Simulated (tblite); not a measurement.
# C6H14N2Si2: geometry relaxation (part 1 of 2)

The run: geometry relaxation of C6H14N2Si2. Method and program: GFN2-xTB geometry optimisation, gas phase (tblite 0.8.0).

It belongs to a series of runs on one base structure; here: constitutional isomer.

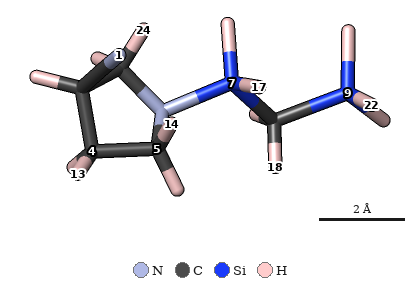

*The structure as given in the input (stick view, seen at an oblique angle; atoms are numbered from 1 in the order of the input).*

Bond lengths as drawn: C–C 1.47 to 1.54 Å, C–H 1.08 to 1.12 Å, C–N 1.15 to 1.47 Å, C–Si 1.86 Å, H–Si 1.45 to 1.48 Å and N–Si 1.78 Å.

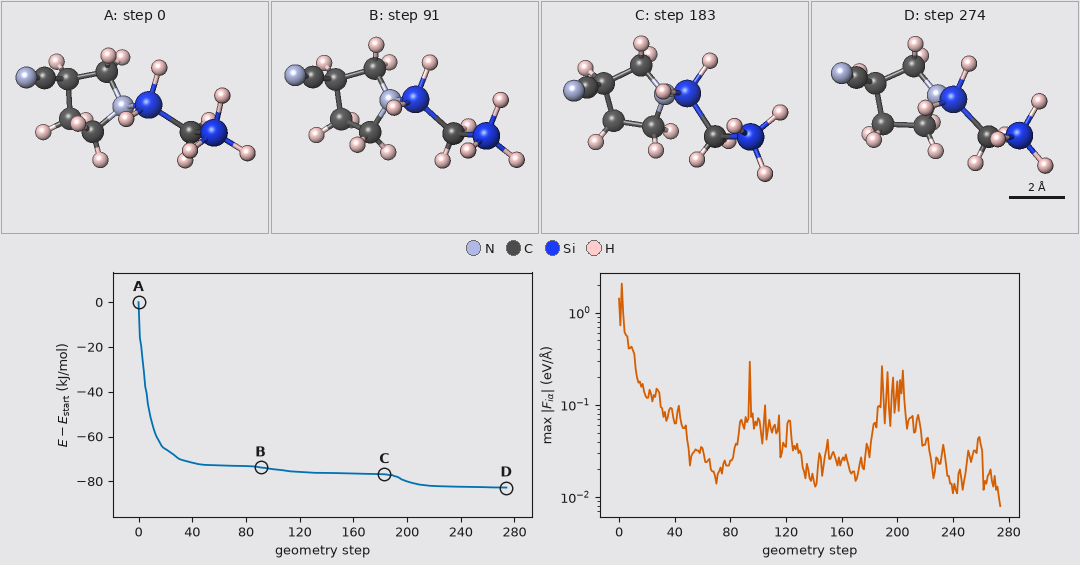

*Frames of the relaxation (ball-and-stick view, seen at a tilt) above the curves, on which the letters mark them (steps are counted from 0).*

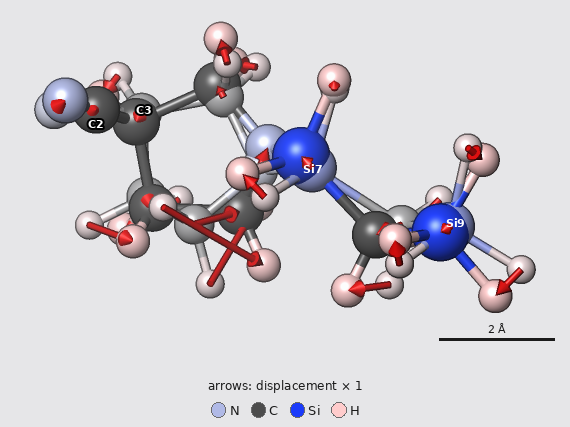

*Start (faint) and end (solid) with the displacements as red arrows, at true length (ball-and-stick view, seen at a tilt). The two geometries are laid on each other by the best rigid fit.*

H15 moves most after the best rigid fit: 2.49 Å. By element the largest moves are H 2.49 Å, C 1.23 Å, N 0.45 Å, Si 0.30 Å. Among the contacts that change: N6–Si7 1.781 → 1.729 Å, C3–C10 1.503 → 1.554 Å, C8–Si9 1.858 → 1.893 Å, C2–C3 1.470 → 1.438 Å. Among the angles that change: C5–N6–Si7 110.3° → 122.6°, Si7–N6–C10 112.3° → 120.3°, C4–C5–N6 98.4° → 105.3°. After 274 geometry steps the energy has fallen by 82.8 kJ/mol. Largest force component: 1.4 eV/Å at the start, 0.008 eV/Å at the end. (Atoms are counted from 1 in the order of the input.)

The input that produced these results follows, with the program's output.

## Input file
```
{"job": {"kind": "relax", "xc": "GFN2-xTB", "basis": "xTB"}, "charge": 0, "multiplicity": 1}
N     -3.006300     2.461600     0.287900
C     -2.868300     1.450300    -0.238700
C     -2.681400     0.150500    -0.898800
C     -2.611900    -0.870700     0.222900
C     -1.257100    -0.437700     0.804100
N     -0.458200    -0.534700    -0.422400
Si     1.073600     0.353100    -0.233500
C      2.470200    -0.837900     0.087700
Si     4.002300     0.158500     0.421800
C     -1.295900     0.028600    -1.469600
H     -3.499400    -0.030200    -1.606800
H     -2.563200    -1.860800    -0.242600
H     -3.432900    -0.744900     0.964300
H     -1.333300     0.632100     1.034900
H     -0.910700    -1.064000     1.611800
H      1.365400     1.038000    -1.478100
H      0.943000     1.306500     0.871900
H      2.269800    -1.481500     0.962500
H      2.632100    -1.492200    -0.782200
H      4.316400     1.038500    -0.722500
H      5.146700    -0.695100     0.670100
H      3.780500     0.977100     1.624100
H     -1.234900    -0.562700    -2.386500
H     -0.858100     1.037500    -1.672400
```

The first line tells a small driver script what to run in tblite; the rest is the geometry in Å.

Launched with:
```bash
OMP_NUM_THREADS=1 python <driver script> task.json out
```

## What the program printed
```
step      E/eV     max force
  0    -795.90853    1.846
  1    -796.07351    0.890
  2    -796.11148    2.241
  3    -796.17418    1.075
  4    -796.23103    0.650
  5    -796.30028    0.604
  6    -796.32867    0.579
  7    -796.38156    0.458
  8    -796.41230    0.433
  9    -796.44303    0.468
 10    -796.46685    0.401
 11    -796.48900    0.358
 12    -796.50860    0.244
 13    -796.52553    0.221
 14    -796.53779    0.205
 15    -796.54844    0.210
 16    -796.56038    0.212
 17    -796.57169    0.221
 18    -796.57968    0.163
 19    -796.58453    0.136
 20    -796.58802    0.127
 21    -796.59193    0.125
 22    -796.59637    0.174
 23    -796.60078    0.148
 24    -796.60500    0.149
 25    -796.60920    0.159
 26    -796.61339    0.150
 27    -796.61854    0.172
 28    -796.62383    0.185
 29    -796.62890    0.181
 30    -796.63300    0.118
 31    -796.63607    0.121
 32    -796.63823    0.103
 33    -796.64010    0.122
 34    -796.64176    0.086
 35    -796.64332    0.078
 36    -796.64497    0.103
 37    -796.64686    0.121
 38    -796.64880    0.118
 39    -796.65039    0.077
 40    -796.65157    0.067
 41    -796.65275    0.087
 42    -796.65427    0.121
 43    -796.65601    0.112
 44    -796.65749    0.086
 45    -796.65855    0.068
 46    -796.65938    0.070
 47    -796.66023    0.066
 48    -796.66100    0.062
 49    -796.66157    0.045
 50    -796.66194    0.036
 51    -796.66219    0.035
 52    -796.66238    0.030
 53    -796.66257    0.033
 54    -796.66280    0.036
 55    -796.66309    0.041
 56    -796.66340    0.044
 57    -796.66371    0.042
 58    -796.66399    0.040
 59    -796.66425    0.043
 60    -796.66448    0.041
 61    -796.66469    0.033
 62    -796.66491    0.029
 63    -796.66514    0.032
 64    -796.66534    0.031
 65    -796.66548    0.027
 66    -796.66559    0.021
 67    -796.66571    0.022
 68    -796.66582    0.024
 69    -796.66591    0.020
 70    -796.66597    0.018
 71    -796.66604    0.019
 72    -796.66615    0.021
 73    -796.66629    0.027
 74    -796.66641    0.023
 75    -796.66652    0.023
 76    -796.66664    0.025
 77    -796.66678    0.026
 78    -796.66693    0.027
 79    -796.66707    0.027
 80    -796.66722    0.029
 81    -796.66741    0.035
 82    -796.66767    0.033
 83    -796.66795    0.038
 84    -796.66825    0.043
 85    -796.66860    0.046
 86    -796.66910    0.052
 87    -796.66982    0.066
 88    -796.67075    0.077
 89    -796.67179    0.073
 90    -796.67285    0.068
 91    -796.67386    0.081
 92    -796.67472    0.074
 93    -796.67544    0.083
 94    -796.67524    0.343
 95    -796.67664    0.081
 96    -796.67727    0.091
 97    -796.67910    0.062
 98    -796.67971    0.071
 99    -796.68038    0.070
100    -796.68161    0.095
101    -796.68222    0.086
102    -796.68311    0.057
103    -796.68375    0.050
104    -796.68437    0.083
105    -796.68469    0.120
106    -796.68533    0.049
107    -796.68615    0.067
108    -796.68711    0.079
109    -796.68807    0.062
110    -796.68891    0.061
111    -796.68990    0.067
112    -796.69083    0.080
113    -796.69160    0.058
114    -796.69200    0.064
115    -796.69250    0.088
116    -796.69296    0.035
117    -796.69325    0.033
118    -796.69370    0.043
119    -796.69409    0.042
120    -796.69454    0.041
121    -796.69497    0.069
122    -796.69542    0.078
123    -796.69592    0.079
124    -796.69643    0.048
125    -796.69686    0.034
126    -796.69712    0.038
127    -796.69730    0.037
128    -796.69752    0.039
129    -796.69783    0.034
130    -796.69817    0.034
131    -796.69840    0.031
132    -796.69852    0.021
133    -796.69859    0.020
134    -796.69867    0.017
135    -796.69873    0.024
136    -796.69878    0.022
137    -796.69883    0.018
138    -796.69889    0.015
139    -796.69895    0.019
140    -796.69901    0.019
141    -796.69906    0.017
142    -796.69911    0.015
143    -796.69918    0.023
144    -796.69928    0.032
145    -796.69939    0.030
146    -796.69951    0.022
147    -796.69964    0.026
148    -796.69980    0.032
149    -796.69998    0.036
150    -796.70015    0.048
151    -796.70035    0.028
152    -796.70057    0.030
153    -796.70074    0.031
154    -796.70100    0.034
155    -796.70118    0.034
156    -796.70129    0.032
157    -796.70146    0.030
158    -796.70162    0.027
159    -796.70187    0.029
160    -796.70200    0.026
161    -796.70219    0.030
162    -796.70240    0.029
163    -796.70257    0.030
164    -796.70268    0.027
165    -796.70279    0.024
166    -796.70290    0.022
167    -796.70299    0.024
168    -796.70309    0.022
169    -796.70320    0.020
170    -796.70328    0.016
171    -796.70334    0.020
172    -796.70342    0.020
173    -796.70352    0.027
174    -796.70370    0.033
175    -796.70380    0.024
176    -796.70392    0.024
177    -796.70406    0.028
178    -796.70419    0.045
179    -796.70437    0.042
180    -796.70453    0.036
181    -796.70476    0.049
182    -796.70504    0.058
183    -796.70522    0.084
184    -796.70583    0.074
185    -796.70651    0.067
186    -796.70763    0.128
187    -796.70876    0.101
188    -796.71019    0.100
189    -796.70857    0.302
190    -796.71265    0.148
191    -796.71443    0.066
192    -796.71637    0.121
193    -796.71755    0.251
194    -796.72119    0.116
195    -796.72475    0.077
196    -796.72932    0.135
197    -796.73112    0.203
198    -796.73384    0.093
199    -796.73624    0.117
200    -796.73821    0.187
201    -796.74040    0.088
202    -796.74234    0.194
203    -796.74394    0.142
204    -796.74543    0.242
205    -796.74687    0.121
206    -796.74837    0.083
207    -796.75000    0.069
208    -796.75136    0.079
209    -796.75276    0.086
210    -796.75351    0.094
211    -796.75442    0.094
212    -796.75520    0.055
213    -796.75609    0.058
214    -796.75662    0.075
215    -796.75745    0.081
216    -796.75807    0.073
217    -796.75856    0.054
218    -796.75892    0.037
219    -796.75923    0.041
220    -796.75952    0.041
221    -796.75981    0.047
222    -796.76007    0.049
223    -796.76031    0.038
224    -796.76052    0.031
225    -796.76067    0.023
226    -796.76079    0.017
227    -796.76088    0.019
228    -796.76099    0.030
229    -796.76114    0.033
230    -796.76133    0.028
231    -796.76156    0.026
232    -796.76180    0.036
233    -796.76204    0.041
234    -796.76226    0.031
235    -796.76243    0.024
236    -796.76255    0.020
237    -796.76263    0.020
238    -796.76268    0.016
239    -796.76271    0.018
240    -796.76275    0.014
241    -796.76280    0.016
242    -796.76285    0.015
243    -796.76292    0.016
244    -796.76299    0.024
245    -796.76306    0.025
246    -796.76313    0.020
247    -796.76320    0.014
248    -796.76328    0.018
249    -796.76336    0.023
250    -796.76347    0.029
251    -796.76363    0.039
252    -796.76383    0.037
253    -796.76403    0.027
254    -796.76421    0.030
255    -796.76440    0.037
256    -796.76463    0.040
257    -796.76487    0.034
258    -796.76510    0.048
259    -796.76530    0.050
260    -796.76550    0.037
261    -796.76568    0.037
262    -796.76583    0.017
263    -796.76590    0.016
264    -796.76598    0.018
265    -796.76606    0.020
266    -796.76615    0.022
267    -796.76624    0.024
268    -796.76634    0.020
269    -796.76644    0.020
270    -796.76652    0.023
271    -796.76658    0.014
272    -796.76664    0.015
273    -796.76669    0.014
274    -796.76672    0.008
```

## Trajectory as extended XYZ (Å, eV, eV/Å), 9 of the 275 frames kept, from step=0 to step=274
```
24
Properties=species:S:1:pos:R:3:forces:R:3 step=0 energy=-795.90853
N    -3.0063    2.4616    0.2879    0.0170  -0.5280  -0.3260
C    -2.8683    1.4503   -0.2387   -0.1680   0.1320  -0.4700
C    -2.6814    0.1505   -0.8988   -1.0750   0.6230   0.3940
C    -2.6119   -0.8707    0.2229   -0.5500   0.2460   1.0290
C    -1.2571   -0.4377    0.8041   -0.6900  -0.5370  -1.3100
N    -0.4582   -0.5347   -0.4224    1.4180   0.4530   0.6580
Si    1.0736    0.3531   -0.2335   -0.5740  -0.6950   0.0530
C     2.4702   -0.8379    0.0877   -0.1530  -0.9770   0.1160
Si    4.0023    0.1585    0.4218    0.5750   0.7660   0.0900
C    -1.2959    0.0286   -1.4696    1.1990   1.3250  -0.4620
H    -3.4994   -0.0302   -1.6068    0.1660   0.1270   0.0080
H    -2.5632   -1.8608   -0.2426   -0.0770   0.0520   0.5380
H    -3.4329   -0.7449    0.9643    0.3880  -0.4030  -0.5420
H    -1.3333    0.6321    1.0349   -0.0310  -0.3540   0.8480
H    -0.9107   -1.0640    1.6118    0.3040   0.0500   0.0690
H     1.3654    1.0380   -1.4781    0.0170   0.2150  -0.2470
H     0.9430    1.3065    0.8719    0.0070   0.1290  -0.0490
H     2.2698   -1.4815    0.9625    0.0160   0.1790  -0.4860
H     2.6321   -1.4922   -0.7822   -0.1330   0.1310   0.3800
H     4.3164    1.0385   -0.7225   -0.0710  -0.1480   0.1950
H     5.1467   -0.6951    0.6701    0.2350  -0.2300   0.0300
H     3.7805    0.9771    1.6241    0.0450  -0.0370  -0.1250
H    -1.2349   -0.5627   -2.3865   -0.0870  -0.0980   0.1440
H    -0.8581    1.0375   -1.6724   -0.7770  -0.4200  -0.5370
24
Properties=species:S:1:pos:R:3:forces:R:3 step=34 energy=-796.64176
N    -3.3622    2.5497   -0.0398    0.0590  -0.0480   0.0110
C    -3.0729    1.5043   -0.4031    0.0230   0.0220   0.0420
C    -2.7447    0.1855   -0.8827   -0.0480  -0.0580   0.0410
C    -2.6240   -0.8334    0.2604   -0.0330  -0.0120   0.0090
C    -1.2049   -0.5936    0.7782   -0.0330  -0.0390  -0.0210
N    -0.4437   -0.1167   -0.3622   -0.0430   0.0520  -0.0340
Si    1.1242    0.5809   -0.2257    0.0120   0.0040   0.0020
C     2.4574   -0.7179    0.1466   -0.0020  -0.0050   0.0150
Si    4.1454    0.0826    0.4763   -0.0230  -0.0040   0.0000
C    -1.3312    0.1195   -1.4781   -0.0570  -0.0010  -0.0120
H    -3.5095   -0.0856   -1.6174    0.0090  -0.0670   0.0110
H    -2.7170   -1.8399   -0.1522    0.0010   0.0270   0.0060
H    -3.3768   -0.6999    1.0356   -0.0030   0.0220   0.0030
H    -1.2238    0.1597    1.5761    0.0590   0.0080   0.0020
H    -0.7611   -1.5086    1.1839   -0.0030   0.0270   0.0000
H     1.3635    1.1738   -1.5427    0.0170   0.0220  -0.0030
H     1.1583    1.6044    0.8294   -0.0440   0.0210   0.0060
H     2.1734   -1.3199    1.0089   -0.0110   0.0160   0.0450
H     2.5403   -1.4159   -0.6864    0.0070   0.0200  -0.0200
H     4.5235    0.9256   -0.6579    0.0110  -0.0130  -0.0200
H     5.1713   -0.9456    0.6775   -0.0080  -0.0280  -0.0060
H     4.0703    0.9115    1.6800    0.0040  -0.0050   0.0180
H    -1.3017   -0.7277   -2.1772    0.0660  -0.0030  -0.0520
H    -1.0660    1.0271   -2.0175    0.0430   0.0400  -0.0420
```

Cost: the GFN2-xTB geometry optimisation behind this (24 atoms in its input) took 3.5 s on one thread of Arm Neoverse V1, with a peak memory of 0.19 GiB. The host was shared with other jobs, which can slow a run.
